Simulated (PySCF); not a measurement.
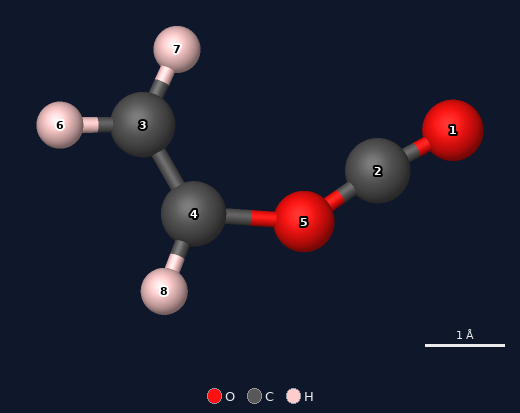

Fig. 1: The structure as given in the input (ball-and-stick view, seen at a tilt; atoms are numbered from 1 in the order of the input). Bond lengths as drawn: C–C 1.31 Å, C–H 1.08 Å and C–O 1.12 to 1.44 Å.

## Run report: C$_{3}$H$_{3}$O$_{2}$ (charge +1), geometry relaxation

System: C$_{3}$H$_{3}$O$_{2}$, charge +1, SMILES C=COC#[O+].
Method: PBE0-D3(BJ)/def2-SVP geometry optimisation, gas phase (PySCF 2.14.0).

## Log
```
step   0  E = -265.70805234  max force = 0.018661
step   1  E = -265.71055688  max force = 0.003103
step   2  E = -265.71074405  max force = 0.001288
step   3  E = -265.71078500  max force = 0.000687
step   4  E = -265.71078623  max force = 0.000136
optimisation converged
```

## Trajectory as extended XYZ (Å, eV, eV/Å), 5 frames, from step=0 to step=4
```
8
Properties=species:S:1:pos:R:3:forces:R:3 step=0 energy=-7230.28438
O     2.1604   -0.1391    0.2288    0.9596   0.0030   0.3046
C     1.0569   -0.0717    0.0258    0.3527  -0.0269   0.0506
C    -1.5874    0.9753    1.2816    0.4485  -0.0496   0.0228
C    -1.3853    0.3637    0.1403   -0.8368   0.2284   0.2138
O    -0.0790   -0.0589   -0.2963   -0.8005  -0.1559  -0.5530
H    -2.5955    1.2624    1.5406   -0.5513   0.0771  -0.0114
H    -0.8176    1.2210    1.9961    0.4544   0.1177   0.3684
H    -2.1054    0.0885   -0.6153   -0.0265  -0.1939  -0.3959
8
Properties=species:S:1:pos:R:3:forces:R:3 step=1 energy=-7230.35253
O     2.1277   -0.1280    0.2563    0.0538   0.0132   0.0440
C     1.0287   -0.0897   -0.0071   -0.1123   0.0195   0.0063
C    -1.5371    0.9827    1.2996   -0.1595   0.0901   0.1421
C    -1.4381    0.3737    0.1443    0.0574  -0.0446  -0.0831
O    -0.1134   -0.0900   -0.3597    0.1339  -0.0753  -0.1107
H    -2.5526    1.2865    1.5847    0.0768  -0.0003   0.0205
H    -0.7189    1.2088    1.9893    0.0119  -0.0155  -0.0296
H    -2.1441    0.0867   -0.6312   -0.0620   0.0127   0.0105
8
Properties=species:S:1:pos:R:3:forces:R:3 step=2 energy=-7230.35763
O     2.1023   -0.1092    0.2818   -0.0662   0.0127   0.0077
C     1.0101   -0.0866   -0.0127    0.0281  -0.0001   0.0104
C    -1.5184    0.9765    1.3003   -0.0051  -0.0029  -0.0121
C    -1.4443    0.3726    0.1377    0.0410  -0.0042   0.0109
O    -0.1242   -0.1007   -0.3936    0.0049  -0.0034  -0.0155
H    -2.5218    1.2893    1.6111    0.0212   0.0044   0.0181
H    -0.6804    1.1904    1.9712   -0.0203  -0.0116  -0.0261
H    -2.1693    0.0949   -0.6247   -0.0035   0.0052   0.0065
8
Properties=species:S:1:pos:R:3:forces:R:3 step=3 energy=-7230.35874
O     2.0743   -0.0854    0.3157   -0.0353   0.0018  -0.0011
C     0.9921   -0.0776   -0.0125    0.0267  -0.0070  -0.0064
C    -1.5018    0.9658    1.2974    0.0062  -0.0158  -0.0301
C    -1.4478    0.3707    0.1290    0.0185  -0.0035   0.0041
O    -0.1332   -0.1025   -0.4219   -0.0196   0.0199   0.0245
H    -2.4947    1.2836    1.6337   -0.0010   0.0004   0.0029
H    -0.6496    1.1681    1.9529   -0.0024   0.0001   0.0002
H    -2.1841    0.1014   -0.6258    0.0068   0.0041   0.0060
8
Properties=species:S:1:pos:R:3:forces:R:3 step=4 energy=-7230.35877
O     2.0734   -0.0825    0.3213   -0.0067  -0.0016   0.0000
C     0.9928   -0.0738   -0.0113    0.0027   0.0001   0.0007
C    -1.5031    0.9618    1.2970    0.0042  -0.0032  -0.0070
C    -1.4465    0.3712    0.1266    0.0053  -0.0021   0.0035
O    -0.1315   -0.0962   -0.4234   -0.0056   0.0067   0.0030
H    -2.4964    1.2766    1.6348   -0.0018  -0.0010  -0.0005
H    -0.6516    1.1635    1.9535   -0.0014  -0.0002   0.0008
H    -2.1821    0.1037   -0.6292    0.0034   0.0013  -0.0004
```

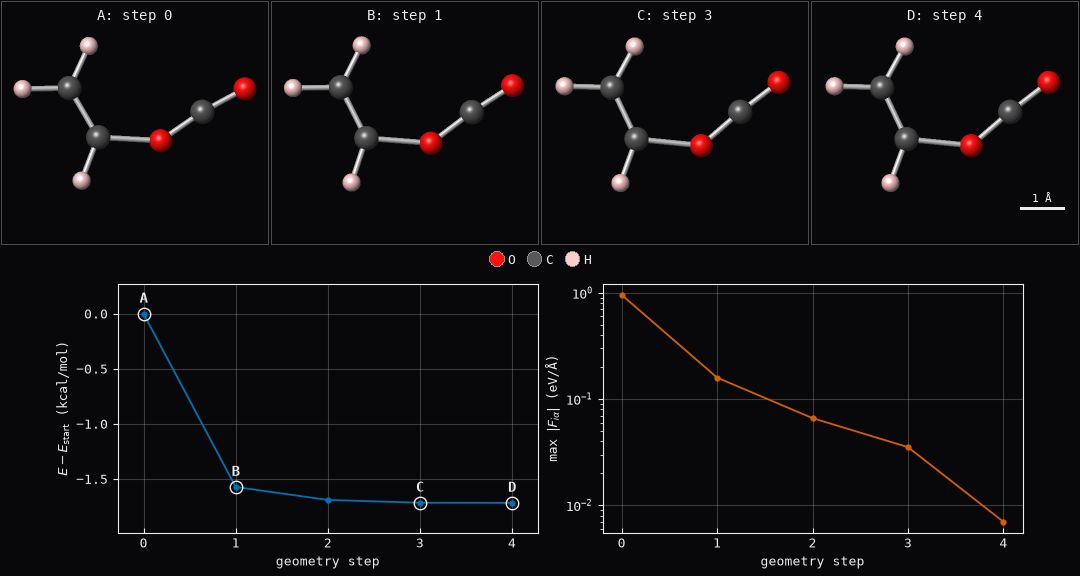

Fig. 2: Frames of the relaxation (ball-and-stick view, seen on its broad side) above the curves, on which the letters mark them (steps are counted from 0).

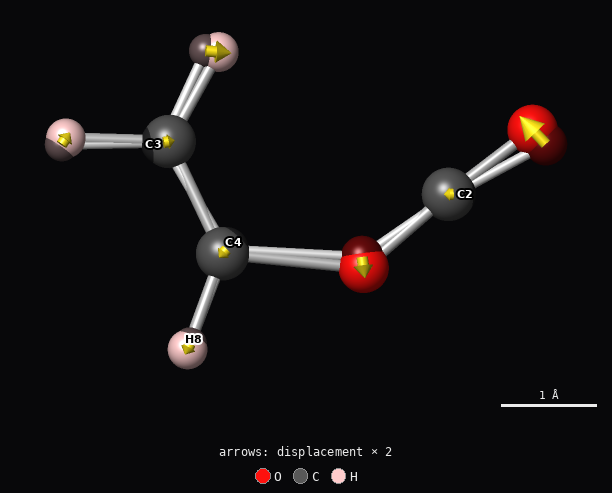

Fig. 3: Start (faint) and end (solid) with the displacements as yellow arrows, magnified 2 times (ball-and-stick view, seen on its broad side). The two geometries are laid on each other by the best rigid fit. The atom that moves furthest after the best rigid fit is O1 (0.20 Å). Largest moves by element: O 0.20 Å, H 0.14 Å, C 0.06 Å. Distances before and after: C4–O5 1.441 → 1.500 Å, C2–O5 1.181 → 1.198 Å, C3–H6 1.080 → 1.095 Å, C3–H7 1.079 → 1.094 Å. Among the angles that change: C2–O5–C4 142.4° → 133.7°, C3–C4–H8 128.7° → 134.5°, O5–C4–H8 108.5° → 105.1°. The energy falls by 1.72 kcal/mol in 4 geometry steps. Largest force component: 0.96 eV/Å at the start, 0.007 eV/Å at the end. (Atoms are counted from 1 in the order of the input.)

This output came from the following input.

## Input
```
{"job": {"xc": "PBE0", "basis": "def2-SVP", "d3": "d3bj", "grid": 1, "kind": "geom"}, "charge": 1, "multiplicity": 1}
O      2.160374    -0.139078     0.228826
C      1.056867    -0.071665     0.025770
C     -1.587423     0.975338     1.281564
C     -1.385245     0.363736     0.140269
O     -0.079006    -0.058903    -0.296290
H     -2.595518     1.262437     1.540592
H     -0.817583     1.220981     1.996090
H     -2.105373     0.088462    -0.615354
```

The first line tells a small driver script what to run in PySCF; the rest is the geometry in Å.

Launched with:
```bash
OMP_NUM_THREADS=1 python <driver script> task.json out
```

## Key numbers

| quantity | value |
| --- | --- |
| outcome | converged |
| total energy | −265.710786 hartree |
| point group | Cs |
| hardware | 1 CPU thread, shared host |
| wall time | 14 s |
| peak memory | 0.56 GiB |

Hardware used: one thread of Arm Neoverse N1. The machine was shared with other jobs.
